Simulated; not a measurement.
# Single-point calculation, with input and output: W

The run: single-point calculation of W (Fm-3m, 1 atom in the cell). Method and program: DFT, PBE, PAW with the program's default frozen-core files, scalar-relativistic, no spin polarisation.

Its volume is 0.42 times that of the source entry. It belongs to a series of runs on one base structure; here: volume scaled by 0.424, to set the pressure.

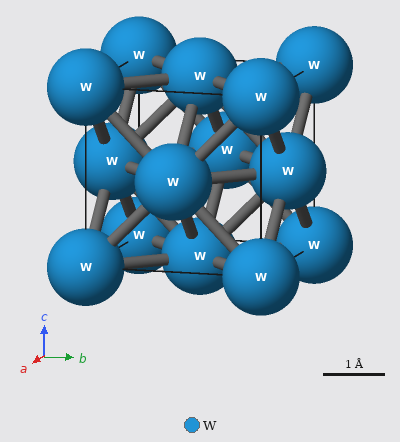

*The input geometry (ball-and-stick view of the cell 4 times as large as that of the calculation, set on its symmetry axes, seen slightly off an axis).*

Near neighbours in the crystal (not all of them lie inside the picture): W has 12 W at 2.15 Å.

Input file
```yaml
crystal:
  lattice:
    - [0.0, 1.5167813482, 1.5167813482]
    - [1.5167813482, 0.0, 1.5167813482]
    - [1.5167813482, 1.5167813482, 0.0]
  atoms:
    - { symbol: W, position: [0.0, 0.0, 0.0] }
kpoints:
  mp_grid: { grid: [22, 22, 22] }
scf:
  occupations: { method: fermi_dirac, width: 0.08 }
hamiltonian:
  xc: pbe
  pseudopotentials: { kind: paw }
output:
  forces: true
  stress: true
  eigenvalues: true
```

Machine: 1 thread of Intel Xeon (Sapphire Rapids), 64 GiB of memory available, shared host.

Launched with:
```bash
dft run input.yaml --threads 1 --pin off --max-ram 3584MiB --backend cpu --events-out ev --progress --plain --runs-dir out
```

What the program printed
```
Engine: dft, x86_64-unknown-linux-gnu
Pseudopotentials: kind: paw
Pseudopotential: W, paw, valence charge 14, recommended cutoff 420 eV (normal), W.paw
Functional definition: PBE
  parameter kappa = 0.804
  parameter beta = 0.06672455060314922
  exchange = pbe_x(kappa = kappa, mu = beta*pi^2/3)
  correlation = pbe_c(beta = beta)
Crystal: 1 atoms, lattice volume = 6.979 Å³
Basis set: ecut = 420 eV, 137 PW (Γ), exchange–correlation on 30×30×30 points (8 copies of the dense FFT grid, shifted against one another)
Bands: 11, of which v1, the nominal top of the filled ones, is band 7 counted from 1 (6 counted from 0)
Symmetry: 48 space group operations
Space group: Fm-3m (ITA 225), of the structure as read, at distance tolerance 1.9e-5 Å
k-points: 328 of 10648
Non-local potential: W, projectors of the file, l = 0: 3, l = 1: 2, l = 2: 2, l = 3: 1
PAW form: soft (Blöchl's): semilocal exchange-correlation on the pseudo side does not see the compensation charge
PAW one-centre angular grid: W, 590 points (default); XC on 64 Gauss nodes
Initial density: superposition of atomic densities (neutral atoms: chi_scale 0, normalization atom), corrected by the library's trained network
Initial wavefunctions: pseudopotential atomic-orbital guess
Functional: x = pbe(κ = 0.804, μ = 0.2195149727645171), c = pbe(β = 0.06672455060314922)
SCF iter   1: F=—  HF=-10367.907197 eV  |F-HF|=—  |Δ(HF+E_count)|=         —  Δρ=3.06e-1  dr2=3.24e0  ethr=1.77e-3  ⟨swp⟩=5.2  Hψ=21289  notcnv=0
preconditioner: auto → none  [metal: Δε(μ)=0.026 eV  Ē_g=36.441 eV  σ=0.080 eV  W_gap=0.08  n_scr=0 (ndim 8)  ℏωp=48.7 eV  f_vac=0.000  D(μ)=0.36/eV (n_scr^D=0)]
SCF iter   2: F=—  HF=-10366.012800 eV  |F-HF|=—  |Δ(HF+E_count)|=    1.89e0  Δρ=1.07e-1  dr2=2.14e-1  ethr=1.77e-3  ⟨swp⟩=3.0  Hψ=10957  notcnv=0  defer=49
SCF iter   3: F=—  HF=-10366.001469 eV  |F-HF|=—  |Δ(HF+E_count)|=   1.13e-2  Δρ=2.59e-2  dr2=9.55e-3  ethr=1.53e-3  ⟨swp⟩=2.6  Hψ=7369  notcnv=0  defer=49
SCF iter   4: F=—  HF=-10366.011516 eV  |F-HF|=—  |Δ(HF+E_count)|=   1.00e-2  Δρ=3.73e-4  dr2=3.84e-6  ethr=6.82e-5  ⟨swp⟩=1.1  Hψ=3693  notcnv=0  defer=49
SCF iter   5: F=—  HF=-10366.011506 eV  |F-HF|=—  |Δ(HF+E_count)|=   1.02e-5  Δρ=1.02e-4  dr2=2.58e-7  ethr=2.75e-8  ⟨swp⟩=2.2  Hψ=6043  notcnv=0  defer=48
SCF iter   6: F=-10366.011506 eV  HF=-10366.011506 eV  |F-HF|=1.26e-9  |Δ(HF+E_count)|=   7.47e-8  Δρ=3.01e-5  dr2=1.44e-8  ethr=7.14e-10  ⟨swp⟩=6.9  Hψ=18034  notcnv=0
SCF 1 converged in 6 iterations: F = -10366.011506 eV  dr2 = 1.44e-8
  greatest PAW one-centre occupation: 1.000 electrons in one spin orbital (limit 2), on the W atom at site 0 (counted from 0), in its partial waves of l = 1
SCF converged after 6 iterations
Free energy (F): -10366.011506 eV
Harris-Foulkes:  -10366.011506 eV  (|F-HF|=1.26e-9)
Internal energy: -10366.003769 eV  (E = F + TS)
E sigma→0 (E₀):  -10366.007637 eV
Entropy (-TS):   -0.007736 eV (-7.736 meV/atom)
Fermi energy:    53.371182 eV
--- Per-component energies (eV) ---
  E_band       = 311.394796
  E_kinetic    = 524.722355
  E_local      = -3.918442  (includes V_loc(G=0)·N_el)
  E_nonlocal   = 19.481888
  E_hartree    = 85.816449
  E_xc         = -285.315708
  E_vxc        = -263.030539  (∫ρ·V_xc dr)
  E_paw        = -8573.985120  (= ΣΔE_a)
  E_vpaw       = -137.494625  (= ΣTr[D̂ρ^β])
  E_aug_tail   = -0.000065  (compensation charges beyond the density's cutoff)
  E_ewald      = -2132.805125
  E_smearing   = -0.007736  (= −TS)
  E_closure    = 0.000000  (closes the sum)
  Σ components = -10366.011506   (vs F -10366.011506, Δ=0.00e0)
--- Forces (eV/Å), atoms counted from 1 ---
  atom   1  W     -0.00000000    -0.00000000     0.00000000
  max |Σ_I F_I| component: 2.30e-31 eV/Å
--- Stress (GPa, compression-positive) ---
     1268.579070      -0.000000       0.000000
        0.000000    1268.579070       0.000000
        0.000000      -0.000000    1268.579070
  P = ⅓ Tr σ = 1268.5791 GPa (12685.791 kbar)
--- Band table (eV; the first three rows and the last of 328) ---
  k-point 0: bands = ["-24.4137", "18.1998", "18.1998", "18.1998", "42.6208", "48.4306", "48.4306", "48.4306", "57.8492", "57.8492", "64.7414"]
  k-point 1: bands = ["-24.3654", "17.8618", "18.1634", "18.1634", "42.9355", "48.2776", "48.5653", "48.5653", "57.6365", "57.6365", "65.2309"]
  k-point 2: bands = ["-24.2229", "16.9223", "18.0591", "18.0591", "43.6822", "48.0277", "48.9335", "48.9335", "57.1126", "57.1126", "66.5502"]
  k-point 327: bands = ["-20.5737", "9.4114", "10.3121", "12.8991", "42.7771", "47.2051", "50.4761", "54.4331", "68.6689", "77.6882", "77.9871"]
```

Results in brief

- outcome: converged
- space group (tolerance 0.01 Å): Fm-3m (225)
- electrons treated: 14
- free energy: −10366.0115 eV
- Fermi energy: 53.371 eV
- pressure: 1268.58 GPa
- largest force (length of the vector): under 0.001 eV/Å
- wall time: 1.7 s
- peak memory: 0.34 GiB

Remarks

Spin–orbit coupling is left out, which matters for W. The cell is under a pressure of 1269 GPa at this level, so it is not at its equilibrium volume.
